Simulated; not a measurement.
# Nudged elastic band, with input and output: BPNH₇O (part 2 of 2)

BPNH₇O; RKS B3LYP-D4/def2-SVP. It belongs to a series of runs on one base structure; here: band between the two ends.

Geometry of the input (Å):
```
B  0.2063  -0.6324  0.1643
N  0.1428  -0.8595  1.5545
H  -0.6711  -0.6869  2.1350
H  0.9283  -1.2379  2.0683
H  1.2273  -0.8810  -0.4310
O  -0.8278  -0.1258  -0.5748
H  -1.6365  0.0369  -0.0728
P  -0.5606  3.0454  0.7955
H  -1.8762  2.4832  0.7433
H  -0.8882  3.8757  1.9159
H  -0.0563  1.9939  1.6218
```

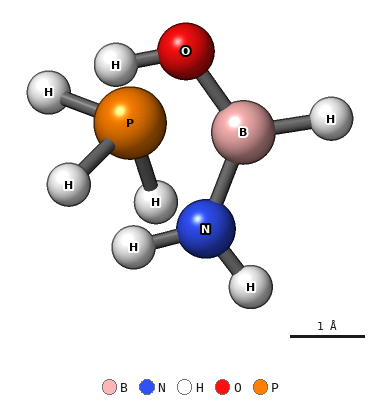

**Figure 1.** The structure as given in the input (ball-and-stick view, seen at a tilt).

### The program's output, continued
```
NEB iter  42: max|band force component| = 5.197e-2 eV/Å  barrier→ = 2.0828 eV  barrier← = 1.4923 eV  CI = image 3  Δτ_max = 0.0328 Å  (166 SCF iters)
the calculation of the forces begins
reference -13612.17782532 eV, -500.2383084149 hartree; 21, 21 occupied and 74, 74 virtual orbitals, 1026 factors
1026 factors; integrals over basis functions are off by at most 1.3e-3 eV
mean field evaluation 2176: about -13610.7168 eV, gradient 1.4e-1 eV
mean field -13610.74462453 eV, -500.1856392575 hartree, gradient 6.9e-6 eV, S^2 0.000000; 1 other end points of the search recorded, 0 dependent functions left out
the calculation of the forces begins
reference -13610.74486840 eV, -500.1856482196 hartree; 21, 21 occupied and 74, 74 virtual orbitals, 1026 factors
NEB iter  43: max|band force component| = 4.345e-2 eV/Å  barrier→ = 2.0828 eV  barrier← = 1.4923 eV  CI = image 3  Δτ_max = 0.0000 Å  (342 SCF iters)
```

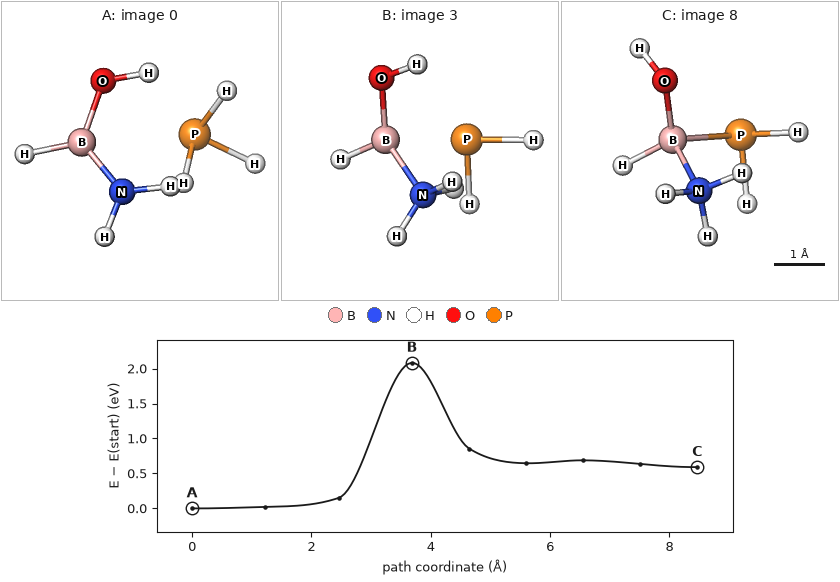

**Figure 2.** Images of the last band (counted from 0; ball-and-stick, seen at an oblique angle) above the energy along the path; the line is a cubic interpolation that uses the forces. The highest image is number 3, 2.083 eV above the start and 1.492 eV above the end (the climbing image); the end lies 0.591 eV above the start. A further maximum stands at image 6, 0.688 eV from the start, so the path isn't one elementary step. The path is 8.46 Å long. The band converged in 43 iterations.

```
Total energy: -13611.06114975 eV, -500.1972713449 hartree
Atom 0 at     0.046724     0.075677     0.224159 Å, force    -0.000144     0.000072     0.000056 eV/Å
Atom 1 at    -0.140533    -0.199370     1.746548 Å, force     0.000091     0.000009     0.000023 eV/Å
Atom 2 at    -1.005629    -0.648468     2.048309 Å, force     0.000001    -0.000011    -0.000002 eV/Å
Atom 3 at     0.663968    -0.587489     2.242284 Å, force    -0.000014    -0.000035     0.000018 eV/Å
Atom 4 at     1.188726     0.284728    -0.091480 Å, force     0.000005     0.000052    -0.000004 eV/Å
Atom 5 at    -0.785344    -0.490828    -0.698212 Å, force     0.000009    -0.000132    -0.000139 eV/Å
Atom 6 at    -1.679611    -0.687639    -0.397557 Å, force     0.000013     0.000029     0.000049 eV/Å
Atom 7 at    -0.571254     2.473159     0.488385 Å, force     0.000130     0.000032     0.000020 eV/Å
Atom 8 at    -1.737846     2.672219     1.299030 Å, force     0.000036    -0.000053     0.000013 eV/Å
Atom 9 at     0.324753     3.070809     1.431001 Å, force    -0.000026     0.000044    -0.000034 eV/Å
Atom 10 at    -0.316053     1.048801     1.627634 Å, force    -0.000102    -0.000008     0.000000 eV/Å
Dipole moment:    -0.198307    -0.803204     0.765063 e Å
this run last wrote the band of iteration 43 to [file]
```

### The last band as extended XYZ (Å, eV, eV/Å)
```
11
Properties=species:S:1:pos:R:3:forces:R:3 image=0 energy=-13613.14370
B     0.2063   -0.6324    0.1643    0.0015   0.0026   0.0134
N     0.1428   -0.8595    1.5545   -0.0141   0.0012   0.0055
H    -0.6711   -0.6869    2.1350    0.0190  -0.0024  -0.0213
H     0.9283   -1.2379    2.0683   -0.0008   0.0015  -0.0048
H     1.2273   -0.8810   -0.4310   -0.0048  -0.0001   0.0064
O    -0.8278   -0.1258   -0.5748   -0.0130  -0.0006   0.0118
H    -1.6365    0.0369   -0.0728    0.0112  -0.0009  -0.0109
P    -0.5606    3.0454    0.7955   -0.0081  -0.0148   0.0185
H    -1.8762    2.4832    0.7433    0.0140   0.0036   0.0018
H    -0.8882    3.8757    1.9159    0.0030  -0.0062  -0.0074
H    -0.0563    1.9939    1.6218   -0.0079   0.0163  -0.0130
11
Properties=species:S:1:pos:R:3:forces:R:3 image=1 energy=-13613.12258
B     0.1977   -0.5693    0.1776    0.0004  -0.0044  -0.0006
N     0.0581   -0.8387    1.5549    0.0015  -0.0029  -0.0003
H    -0.8259   -0.9510    2.0388    0.0013  -0.0002   0.0008
H     0.8621   -0.9291    2.1625    0.0024  -0.0071  -0.0018
H     1.3036   -0.4423   -0.2894    0.0012  -0.0106  -0.0029
O    -0.8536   -0.4254   -0.6845   -0.0012   0.0009   0.0009
H    -1.7226   -0.5512   -0.2834   -0.0016   0.0051   0.0028
P    -0.5737    3.0525    0.7680    0.0024   0.0061   0.0012
H    -1.9489    2.8387    1.1028   -0.0014  -0.0032  -0.0077
H    -0.3665    3.9275    1.8814   -0.0107   0.0089   0.0058
H    -0.1423    1.8999    1.4913    0.0059   0.0074   0.0017
11
Properties=species:S:1:pos:R:3:forces:R:3 image=2 energy=-13612.99248
B     0.1706   -0.3793    0.2246    0.0377  -0.1533   0.0039
N    -0.0259   -0.7001    1.5875    0.0303  -0.1573  -0.0456
H    -0.9219   -0.9232    2.0064    0.0170  -0.0779  -0.0070
H     0.7187   -0.6000    2.2649    0.0077  -0.0023   0.0166
H     1.2510    0.0212   -0.1354    0.0201  -0.0996  -0.0091
O    -0.7986   -0.4741   -0.7315   -0.0070  -0.0015  -0.0049
H    -1.6544   -0.7850   -0.4114    0.0026  -0.0315   0.0010
P    -0.6562    2.7692    0.6906   -0.0157   0.0942   0.0537
H    -1.8544    3.0135    1.4320   -0.0265   0.1204   0.0280
H     0.1679    3.5114    1.5907   -0.0373   0.1410   0.0382
H    -0.4088    1.5579    1.4017   -0.0289   0.1677  -0.0749
11
Properties=species:S:1:pos:R:3:forces:R:3 image=3 energy=-13611.06091
B     0.0467    0.0757    0.2242   -0.0001   0.0001   0.0001
N    -0.1405   -0.1994    1.7465    0.0001   0.0000   0.0000
H    -1.0056   -0.6485    2.0483    0.0000   0.0000   0.0000
H     0.6640   -0.5875    2.2423    0.0000   0.0000   0.0000
H     1.1887    0.2847   -0.0915    0.0000   0.0001   0.0000
O    -0.7853   -0.4908   -0.6982    0.0000  -0.0001  -0.0001
H    -1.6796   -0.6876   -0.3976    0.0000   0.0000   0.0000
P    -0.5713    2.4732    0.4884    0.0001   0.0000   0.0000
H    -1.7378    2.6722    1.2990    0.0000  -0.0001   0.0000
H     0.3248    3.0708    1.4310    0.0000   0.0000   0.0000
H    -0.3161    1.0488    1.6276   -0.0001   0.0000   0.0000
11
Properties=species:S:1:pos:R:3:forces:R:3 image=4 energy=-13612.28697
B    -0.0344    0.3894    0.1888   -0.0574   0.2392  -0.0336
N    -0.1557   -0.0662    1.8191    0.0032   0.0919   0.0496
H    -1.0097   -0.5955    2.0152    0.0153   0.0278  -0.0285
H     0.6441   -0.5865    2.1891    0.0054   0.0035  -0.0537
H     1.1599    0.3296   -0.0574   -0.0236   0.0548   0.0159
O    -0.7779   -0.5225   -0.5969    0.0132  -0.0210   0.0690
H    -1.7346   -0.4506   -0.5160   -0.0355   0.1747  -0.0855
P    -0.5537    2.3902    0.2246   -0.0120  -0.0595  -0.1845
H    -1.6740    2.4351    1.1379    0.0291  -0.1915  -0.1016
H     0.3497    2.8364    1.2565   -0.0033  -0.1723  -0.1201
H    -0.2259    0.8521    2.2592    0.0656  -0.1477   0.4730
11
Properties=species:S:1:pos:R:3:forces:R:3 image=5 energy=-13612.49781
B    -0.0474    0.4378    0.2808   -0.0329  -0.0292  -0.0059
N    -0.1019   -0.0646    1.8747    0.0243  -0.0147   0.0058
H    -1.0562   -0.3804    2.0722    0.0008   0.0442   0.0232
H     0.5277   -0.8569    2.0301   -0.0109  -0.0212  -0.0080
H     1.1543    0.4356    0.0235   -0.0059   0.0014   0.0068
O    -0.8417   -0.5514   -0.3874    0.0068   0.0377   0.0247
H    -1.5020   -0.1653   -0.9698    0.0145   0.0139  -0.0458
P    -0.7238    2.3234    0.1898   -0.0034   0.0054  -0.0146
H    -1.7750    2.2507    1.1691   -0.0143  -0.0272  -0.0051
H     0.2093    2.8979    1.1135   -0.0096   0.0065  -0.0185
H     0.1447    0.6847    2.5235    0.0306  -0.0169   0.0375
11
Properties=species:S:1:pos:R:3:forces:R:3 image=6 energy=-13612.45567
B    -0.0514    0.4563    0.2406   -0.0005  -0.0059   0.0149
N    -0.0640   -0.0957    1.8662   -0.0069   0.0059  -0.0318
H    -0.7692   -0.8381    1.8925    0.0033  -0.0066   0.0090
H     0.8363   -0.4955    2.1389   -0.0006  -0.0007   0.0074
H     1.1306    0.3612   -0.0626    0.0037   0.0029  -0.0026
O    -0.9153   -0.4610   -0.4345   -0.0025   0.0034   0.0041
H    -1.7136   -0.0466   -0.7761    0.0024  -0.0006  -0.0055
P    -0.6260    2.3713    0.1994   -0.0028   0.0021  -0.0014
H    -1.7585    2.2700    1.0828    0.0013  -0.0001   0.0039
H     0.2384    2.8622    1.2316    0.0028   0.0000  -0.0039
H    -0.3196    0.6274    2.5413   -0.0003  -0.0003   0.0059
11
Properties=species:S:1:pos:R:3:forces:R:3 image=7 energy=-13612.50762
B    -0.1260    0.4177    0.2981   -0.0187   0.0101  -0.0092
N    -0.1125   -0.0814    1.8793    0.0206   0.0005  -0.0040
H    -0.4417   -1.0525    1.8849    0.0285  -0.0295  -0.0034
H     0.8214   -0.0440    2.2917   -0.0082   0.0323   0.0104
H     1.0308    0.2272   -0.0812   -0.0064  -0.0062  -0.0099
O    -1.1529   -0.4333   -0.2398   -0.0453  -0.0024   0.0084
H    -1.4944   -0.1114   -1.0802    0.0412  -0.0040  -0.0027
P    -0.5487    2.3760    0.2052    0.0060  -0.0003   0.0073
H    -1.6422    2.3898    1.1393    0.0086   0.0107   0.0147
H     0.4030    2.8498    1.1668    0.0127  -0.0040  -0.0098
H    -0.7491    0.4737    2.4559   -0.0390  -0.0072  -0.0018
11
Properties=species:S:1:pos:R:3:forces:R:3 image=8 energy=-13612.55316
B    -0.2128    0.4429    0.2834   -0.0120  -0.0044  -0.0018
N    -0.1493   -0.0915    1.8366   -0.0041  -0.0037   0.0001
H    -0.0037   -1.1068    1.8514   -0.0003   0.0101   0.0029
H     0.5938    0.3649    2.3691   -0.0064  -0.0054  -0.0046
H     0.9089    0.2114   -0.1723   -0.0076   0.0018   0.0017
O    -1.3111   -0.3270   -0.2298    0.0242   0.0051   0.0085
H    -1.3446   -0.2911   -1.1908   -0.0077  -0.0015  -0.0040
P    -0.5143    2.4315    0.3185    0.0074  -0.0043   0.0007
H    -1.5013    2.4819    1.3631    0.0038   0.0002   0.0009
H     0.5654    2.7910    1.1936   -0.0047   0.0039   0.0004
H    -1.0433    0.1045    2.2974    0.0072  -0.0018  -0.0048
```

### Results in brief

| quantity | value |
| --- | --- |
| outcome | converged |
| highest image above the start | 2.083 eV |
| highest image above the end | 1.492 eV |
| hardware | 2 threads of Arm Neoverse V1, 24 GiB of memory available, shared host |
| wall time | 10 min (CPU time 20 min) |
| peak memory | 0.19 GiB |

### Remarks

Whether the highest image is a saddle point, and of what order, was not checked.
